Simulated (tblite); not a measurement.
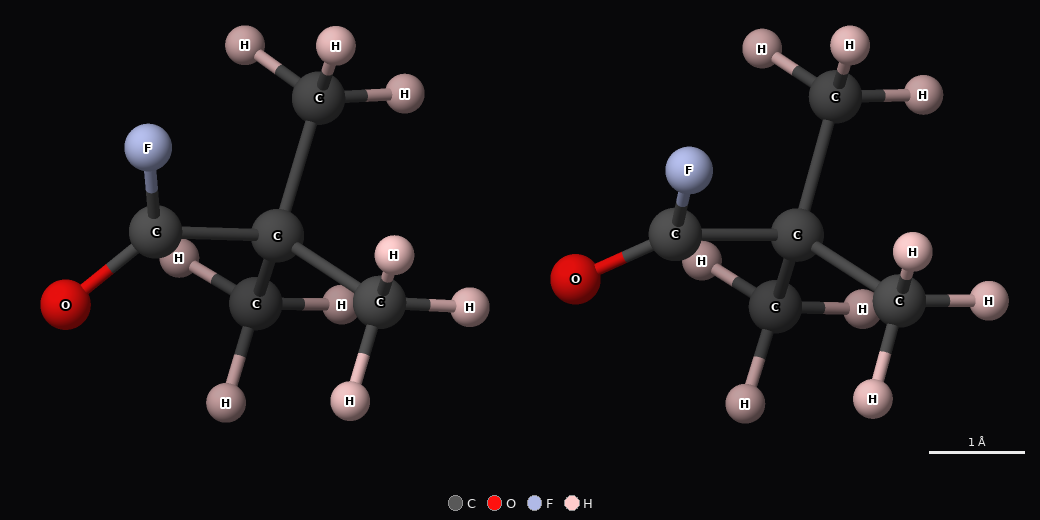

Two geometries of C5H9FO, drawn at one scale. One is the start of a relaxation, the other its converged end. The picture is a ball-and-stick view, seen from a free direction.

All numbers below come from tblite 0.8.0, GFN2-xTB geometry optimisation, gas phase. 

Which geometry has the lower energy?

The right one is the relaxed one. The largest move after the best rigid fit is that of the F atom, 0.36 Å. By element the largest moves are F 0.36 Å, O 0.33 Å, H 0.07 Å, C 0.05 Å. Some distances before and after: C–O 1.226 → 1.179 Å, C–F 1.330 → 1.370 Å, C–C 1.527 → 1.504 Å, C–H 1.108 → 1.088 Å. Bond angles that change, for instance: C–C–F 118.0° → 111.3°, C–C–O 124.9° → 130.3°, C–C–H 112.2° → 109.6°. The energy falls by 0.191 eV in 68 geometry steps.
